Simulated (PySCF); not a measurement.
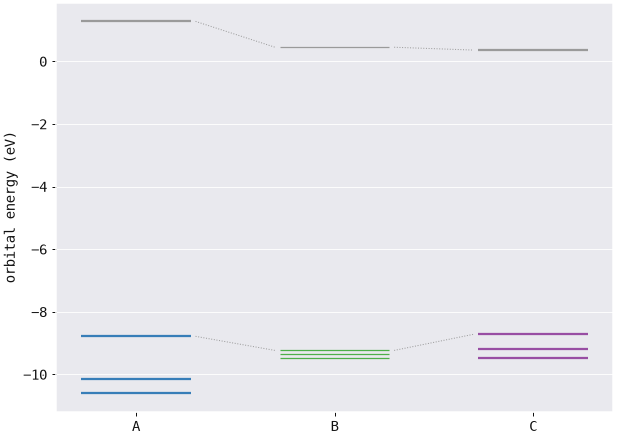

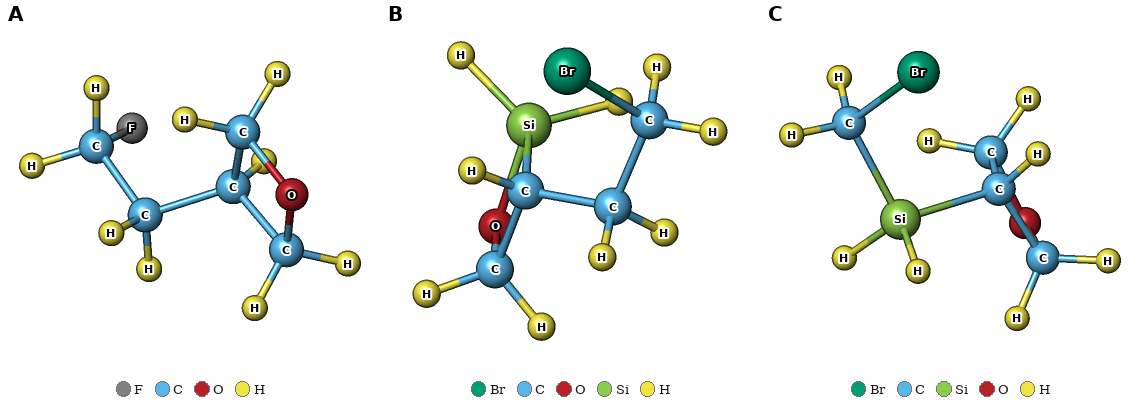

Related molecules: A is C₅H₉FO, SMILES FCCC1COC1; B is C₄H₉BrOSi, SMILES BrCC[C@@H]1CO[SiH2]1; C is C₄H₉BrOSi, SMILES BrC[SiH2]C1COC1. Frontier orbital energies, CAM-B3LYP/def2-SVPD with PySCF, at a GFN2-xTB geometry (no frequency check); drawn are at most three filled levels and, in grey, the LUMO with any level within 0.03 eV of it; dotted lines join the HOMOs and the LUMOs.

Q: What does the change do to the frontier levels?

A: From A to B the HOMO falls by 0.45 eV and the LUMO falls by 0.83 eV, so the separation goes from 10.06 to 9.69 eV. From A to C the HOMO rises by 0.07 eV and the LUMO falls by 0.92 eV, so the separation goes from 10.06 to 9.08 eV.

Caveats, for all or some of the runs: empty levels above zero depend strongly on the basis; one conformer of a flexible molecule; spin-orbit coupling is left out, and with Br it can shift these levels and split any degenerate set; the tight-binding geometry is rougher than a DFT one and adds to the error.

Cost: 3 timed runs behind this (TDDFT CAM-B3LYP/def2-SVPD; inputs of 16 atoms) took 51 to 85 s of wall time each, on one thread of Arm Neoverse V2. The hosts were shared with other jobs.
